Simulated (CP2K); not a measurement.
**PM6 run of BNH3Cl (SMILES NBCl)**

What is the vertical ionisation energy of BNH3Cl at PM6? 

The results are computed with CP2K 2026.2.

3 further runs of the same task are left out: 2 that didn't finish, 1 set aside as unsound or not needed.

### Step 1. The molecule

BNH3Cl: 6 atoms, total charge 0, spin state singlet. As SMILES, `NBCl`. The shape is that of a PBE0-D4/def2-TZVP optimisation.

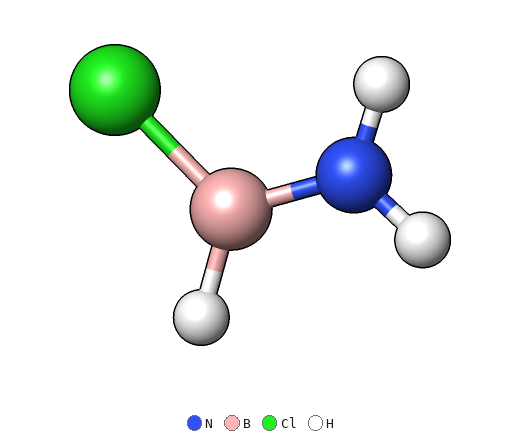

Viewed from a chosen angle; nitrogen blue, boron pink, chlorine green, hydrogen white.

### Step 2. Energy and gradient at PM6

Input file molecule.inp:

```
&GLOBAL
 PROJECT molecule
 RUN_TYPE ENERGY_FORCE
 PRINT_LEVEL MEDIUM
&END GLOBAL

&FORCE_EVAL
 METHOD QUICKSTEP
 &DFT
  CHARGE 0
  MULTIPLICITY 1
  # Quickstep
  &QS
   METHOD PM6
   EPS_DEFAULT 1.0E-10
   &SE
    &COULOMB
     CUTOFF [angstrom] 50
     RC_RANGE [angstrom] 0
    &END COULOMB
    &EXCHANGE
     CUTOFF [angstrom] 50
     RC_RANGE [angstrom] 0
    &END EXCHANGE
   &END SE
  &END QS
  &POISSON
   PERIODIC NONE
   POISSON_SOLVER ANALYTIC
  &END POISSON
  &SCF
   SCF_GUESS ATOMIC
   EPS_SCF 1.0E-06
   MAX_SCF 150
   ADDED_MOS 2
   &DIAGONALIZATION
    ALGORITHM STANDARD
   &END DIAGONALIZATION
   &MIXING
    METHOD DIRECT_P_MIXING
    ALPHA 0.4
   &END MIXING
  &END SCF
  &PRINT
   &MOMENTS
    PERIODIC F
    REFERENCE COM
    MAX_MOMENT 1
   &END MOMENTS
   &MO ON
    ENERGIES T
    OCCUPATION_NUMBERS T
    NDIGITS 6
    &EACH
     QS_SCF 0
    &END EACH
    ADD_LAST NUMERIC
   &END MO
   &HIRSHFELD OFF
   &END HIRSHFELD
  &END PRINT
 &END DFT
 &SUBSYS
  &CELL
   ABC [angstrom] 17.8 18.4 18.9
   PERIODIC NONE
  &END CELL
  &COORD
   N     -0.395600    -0.007800    -0.658000
   B      0.369600    -0.158900     0.483700
   Cl     0.529900     1.189300     1.616000
   H     -0.511800    -0.749300    -1.326600
   H     -0.878600     0.844500    -0.888200
   H      0.928800    -1.181900     0.727100
  &END COORD
  &TOPOLOGY
   &CENTER_COORDINATES
   &END CENTER_COORDINATES
  &END TOPOLOGY
 &END SUBSYS
 # extra output
 &PRINT
  &FORCES ON
  &END FORCES
 &END PRINT
&END FORCE_EVAL
```

On the command line:

```bash
$ OMP_NUM_THREADS=1 cp2k.psmp molecule.inp > molecule.out
```

Log:

```text
CP2K| version string:                                       CP2K version 2026.2
 CP2K| Input file name                                              molecule.inp

 GLOBAL| Basis set file name                                           BASIS_SET
 GLOBAL| Potential file name                                           POTENTIAL
 GLOBAL| Coordinate file name                                      __STD_INPUT__
 GLOBAL| Method name                                                        CP2K
 GLOBAL| Project name                                                   molecule
 GLOBAL| Run type                                                   ENERGY_FORCE
 GLOBAL| FFT library                                                       FFTW3
 GLOBAL| Diagonalization library                                       ScaLAPACK
 GLOBAL| Global print level                                               MEDIUM
 GLOBAL| Total number of message passing processes                             1
 GLOBAL| Number of threads for this process                                    1
 GLOBAL| CPU model name                                 Intel(R) Xeon(R) 6975P-C

 CELL| Volume [angstrom^3]:                                          6190.128000
 CELL| Vector a [angstrom]:      17.800     0.000     0.000   |a| =    17.800000
 CELL| Vector b [angstrom]:       0.000    18.400     0.000   |b| =    18.400000
 CELL| Vector c [angstrom]:       0.000     0.000    18.900   |c| =    18.900000
 CELL| Angle (b,c), alpha [degree]:                                    90.000000
 CELL| Angle (a,c), beta  [degree]:                                    90.000000
 CELL| Angle (a,b), gamma [degree]:                                    90.000000
 CELL| Numerically orthorhombic:                                             YES
 CELL| Periodicity                                                          NONE

 GENERATE|  Preliminary Number of Bonds generated:                             0
 GENERATE|  Achieved consistency in connectivity generation.

                                   2008 - 2015

 SEMIEMPIRICAL|                             Coulomb Integral cutoff/taper values
 SEMIEMPIRICAL| Cutoff [a.u.]                                             94.486
 SEMIEMPIRICAL| Taper  [a.u.]                                             94.486
 SEMIEMPIRICAL| Range  [a.u.]                                              0.000

 SEMIEMPIRICAL|                            Exchange Integral cutoff/taper values
 SEMIEMPIRICAL| Cutoff [a.u.]                                             94.486
 SEMIEMPIRICAL| Taper  [a.u.]                                             94.486
 SEMIEMPIRICAL| Range  [a.u.]                                              0.000

 ATOMIC KIND INFORMATION

  1. Atomic kind: N                                     Number of atoms:       1

     Orbital Basis Set                                           Nitrogen_STO-6G

       Number of orbital shell sets:                                           2
       Number of orbital shells:                                               2
       Number of primitive Cartesian functions:                               12
       Number of Cartesian basis functions:                                    4
       Number of spherical basis functions:                                    4
       Norm type:                                                              2

     AE Potential information for                                       Nitrogen
       Gaussian exponent of the core charge distribution:               3.555556
       Electronic configuration (s p d ...):                       2   3   0   0

  2. Atomic kind: B                                     Number of atoms:       1

     Orbital Basis Set                                              Boron_STO-6G

       Number of orbital shell sets:                                           2
       Number of orbital shells:                                               2
       Number of primitive Cartesian functions:                               12
       Number of Cartesian basis functions:                                    4
       Number of spherical basis functions:                                    4
       Norm type:                                                              2

     AE Potential information for                                          Boron
       Gaussian exponent of the core charge distribution:               2.974420
       Electronic configuration (s p d ...):                       2   1   0   0

  3. Atomic kind: Cl                                    Number of atoms:       1

     Orbital Basis Set                                           Chlorine_STO-6G

       Number of orbital shell sets:                                           3
       Number of orbital shells:                                               3
       Number of primitive Cartesian functions:                               18
       Number of Cartesian basis functions:                                   10
       Number of spherical basis functions:                                    9
       Norm type:                                                              2

     AE Potential information for                                       Chlorine
       Gaussian exponent of the core charge distribution:               2.040608
       Electronic configuration (s p d ...):                       2   5   0   0

  4. Atomic kind: H                                     Number of atoms:       3

     Orbital Basis Set                                           Hydrogen_STO-6G

       Number of orbital shell sets:                                           1
       Number of orbital shells:                                               1
       Number of primitive Cartesian functions:                                6
       Number of Cartesian basis functions:                                    1
       Number of spherical basis functions:                                    1
       Norm type:                                                              2

     AE Potential information for                                       Hydrogen
       Gaussian exponent of the core charge distribution:              12.500000
       Electronic configuration (s p d ...):                       1   0   0   0

 MOLECULE KIND INFORMATION

 All atoms are their own molecule, skipping detailed information

 TOTAL NUMBERS AND MAXIMUM NUMBERS

  Total number of            - Atomic kinds:                                   4
                             - Atoms:                                          6
                             - Shell sets:                                    10
                             - Shells:                                        10
                             - Primitive Cartesian functions:                 60
                             - Cartesian basis functions:                     21
                             - Spherical basis functions:                     20

  Maximum angular momentum of the orbital basis functions:                     2

 MODULE QUICKSTEP: ATOMIC COORDINATES IN ANGSTROM

   Atom Kind Element         X             Y             Z       Z(eff)     Mass
      1    1 N     7      8.479300      9.188500      8.647300   5.0000  14.0067
      2    2 B     5      9.244500      9.037400      9.789000   3.0000  10.8110
      3    3 Cl   17      9.404800     10.385600     10.921300   7.0000  35.4530
      4    4 H     1      8.363100      8.447000      7.978700   1.0000   1.0079
      5    4 H     1      7.996300     10.040800      8.417100   1.0000   1.0079
      6    4 H     1      9.803700      8.014400     10.032400   1.0000   1.0079

 SCF PARAMETERS         Density guess:                                    ATOMIC
                        --------------------------------------------------------
                        max_scf:                                             150
                        max_scf_history:                                       0
                        max_diis:                                              4
                        --------------------------------------------------------
                        eps_scf:                                        1.00E-06
                        eps_scf_history:                                0.00E+00
                        eps_diis:                                       1.00E-01
                        eps_eigval:                                     1.00E-05
                        --------------------------------------------------------
                        level_shift [a.u.]:                             0.000000
                        added MOs                                         2    0
                        --------------------------------------------------------
                        Mixing method:                           DIRECT_P_MIXING
                        --------------------------------------------------------
                        No outer SCF

 PW_GRID| Information for grid number                                          1
 PW_GRID| Cutoff [a.u.]                                                      1.0
 PW_GRID| spherical cutoff:                                                   NO
 PW_GRID|   Bounds   1             -7       7                Points:          15
 PW_GRID|   Bounds   2             -7       7                Points:          15
 PW_GRID|   Bounds   3             -9       8                Points:          18
 PW_GRID| Volume element (a.u.^3)   10.31         Volume (a.u.^3)     41773.0549
 PW_GRID| Grid span                                                    FULLSPACE

 POISSON| Solver                                                        ANALYTIC
 POISSON| Periodicity                                                       NONE

 Extrapolation method: initial_guess

 Number of electrons:                                                         18
 Number of occupied orbitals:                                                  9
 Number of molecular orbitals:                                                11

 Number of orbital functions:                                                 20
 Number of independent orbital functions:                                     20

 SCF WAVEFUNCTION OPTIMIZATION

  Step     Update method      Time    Convergence         Total energy    Change
  ------------------------------------------------------------------------------
     1 P_Mix/Diag. 0.40E+00    0.0     0.74767896       -15.9385801928 -1.59E+01
     2 P_Mix/Diag. 0.40E+00    0.0     0.41878540       -17.1411245228 -1.20E+00
     3 P_Mix/Diag. 0.40E+00    0.0     0.24965189       -18.0148533879 -8.74E-01
     4 P_Mix/Diag. 0.40E+00    0.0     0.15269159       -18.5965141453 -5.82E-01
     5 P_Mix/Diag. 0.40E+00    0.0     0.10175591       -18.9674702409 -3.71E-01
     6 P_Mix/Diag. 0.40E+00    0.0     0.06850176       -19.1986687214 -2.31E-01
     7 DIIS/Diag.  0.55E-02    0.0     0.10048347       -19.3409234052 -1.42E-01
     8 P_Mix/Diag. 0.40E+00    0.0     0.00220640       -19.5622990653 -2.21E-01
     9 DIIS/Diag.  0.19E-03    0.0     0.00200035       -19.5623004349 -1.37E-06
    10 DIIS/Diag.  0.33E-03    0.0     0.00069927       -19.5623038224 -3.39E-06
    11 DIIS/Diag.  0.49E-03    0.0     0.00034262       -19.5623031551  6.67E-07
    12 DIIS/Diag.  0.39E-03    0.0     0.00054830       -19.5623035772 -4.22E-07
    13 DIIS/Diag.  0.51E-03    0.0     0.00234942       -19.5623029891  5.88E-07
    14 DIIS/Diag.  0.42E-05    0.0     0.00001197       -19.5623044035 -1.41E-06
    15 DIIS/Diag.  0.10E-05    0.0     0.00000316       -19.5623044037 -2.38E-10
    16 DIIS/Diag.  0.13E-06    0.0     0.00000022       -19.5623044037 -1.50E-11

  *** SCF run converged in    16 steps ***

  Core-core repulsion energy [eV]:                            727.92251070692726
  Core Hamiltonian energy [eV]:                              -840.79824804729685
  Two-electron integral energy [eV]:                         -838.88327381654881
  Electronic energy [eV]:                                   -1260.23988495557114

  Total energy [eV]:                                         -532.31737424864400

  Atomic reference energy [eV]:                               529.95822479238711
  Heat of formation [kcal/mol]:                               -54.40328318897190

 MO| EIGENVALUES AND OCCUPATION NUMBERS
 MO|
 MO|  Index      Eigenvalue [a.u.]        Eigenvalue [eV]             Occupation
 MO|      1              -1.154915             -31.426838               2.000000
 MO|      2              -0.950809             -25.872821               2.000000
 MO|      3              -0.695315             -18.920471               2.000000
 MO|      4              -0.671344             -18.268205               2.000000
 MO|      5              -0.547354             -14.894252               2.000000
 MO|      6              -0.458390             -12.473425               2.000000
 MO|      7              -0.451868             -12.295950               2.000000
 MO|      8              -0.390117             -10.615620               2.000000
 MO|      9              -0.389128             -10.588703               2.000000
 MO|     10               0.027793               0.756293               0.000000
 MO|     11               0.035946               0.978139               0.000000
 MO| Sum:                                                              18.000000
 MO| E(Fermi):           -0.389128 a.u.        -10.588703 eV
 MO| Band gap:            0.416921 a.u.         11.344996 eV

 POPULATION ANALYSIS

  # Atom   Element   Kind        Atomic population                    Net charge
       1      N         1                 5.449324                     -0.449324
       2      B         2                 2.931682                      0.068318
       3      Cl        3                 7.204387                     -0.204387
       4      H         4                 0.750028                      0.249972
       5      H         4                 0.754577                      0.245423
       6      H         4                 0.910002                      0.089998
 # Total charge                          18.000000                     -0.000000

 SE_DIPOLE| Dipole type                                             non-periodic
 SE_DIPOLE| Moment [a.u.]           0.49924946       0.42704653       1.08499532
 SE_DIPOLE| Moment [Debye]          1.26896542       1.08544389       2.75778277
 SE_DIPOLE| Derivative [a.u.]       0.00000000       0.00000000       0.00000000

 ENERGY| Total FORCE_EVAL ( QS ) energy [hartree]            -19.562304403728159

 FORCES| Atomic forces [hartree/bohr]
 FORCES|   Atom     x               y               z               |f|
 FORCES|      1 -9.33623203E-03  6.28726042E-03 -1.10434398E-02   1.57687170E-02
 FORCES|      2  7.36585538E-03 -1.19296446E-02  4.19198958E-03   1.46336948E-02
 FORCES|      3 -3.64995035E-04  5.14896761E-03  2.75085551E-03   5.84912770E-03
 FORCES|      4  2.77420445E-04  2.53914984E-03  2.10167042E-03   3.30775793E-03
 FORCES|      5  1.03833027E-03 -2.93228627E-03 -2.27163613E-04   3.11897994E-03
 FORCES|      6  1.01962098E-03  8.86553053E-04  2.22608790E-03   2.60404888E-03
 FORCES| Sum    -1.11022302E-16 -1.11022302E-16 -1.38777878E-16
 FORCES| Total atomic force                                       2.09550001E-16

 MEMORY| Estimated peak process memory [MiB]                                 188

 -------------------------------------------------------------------------------
 ----                             MULTIGRID INFO                            ----
 -------------------------------------------------------------------------------
 total grid count     :          2352              cutoff [a.u.]            1.00

 -------------------------------------------------------------------------------
 -                                                                             -
 -                                T I M I N G                                  -
 -                                                                             -
 -------------------------------------------------------------------------------
 SUBROUTINE                       CALLS  ASD         SELF TIME        TOTAL TIME
                                MAXIMUM       AVERAGE  MAXIMUM  AVERAGE  MAXIMUM
 CP2K                                 1  1.0    0.003    0.003    0.025    0.025
 qs_forces                            1  2.0    0.000    0.000    0.018    0.018
 qs_energies                          1  3.0    0.000    0.000    0.017    0.017
 scf_env_do_scf                       1  4.0    0.000    0.000    0.016    0.016
 scf_env_do_scf_inner_loop           16  5.0    0.000    0.000    0.016    0.016
 qs_scf_new_mos                      16  6.0    0.000    0.000    0.011    0.011
 calculate_dm_sparse                 16  7.0    0.000    0.000    0.007    0.007
 cp_dbcsr_plus_fm_fm_t               16  8.0    0.000    0.000    0.006    0.006
 dbcsr_multiply_generic              16  9.0    0.000    0.000    0.005    0.005
 rebuild_ks_matrix                   17  6.8    0.000    0.000    0.003    0.003
 build_se_fock_matrix                17  7.8    0.000    0.000    0.003    0.003
 qs_ks_update_qs_env                 16  6.0    0.000    0.000    0.003    0.003
 qs_init_subsys                       1  2.0    0.000    0.000    0.003    0.003
 make_m2s                            32 10.0    0.000    0.000    0.003    0.003
 build_fock_matrix_coulomb           17  8.8    0.001    0.001    0.002    0.002
 -------------------------------------------------------------------------------

 -------------------------------------------------------------------------------
```

Wall time 0.88 s (1 thread of Intel Xeon 6975P-C (Granite Rapids), shared host); peak memory 0.18 GiB.

[end of part 1 of 2]
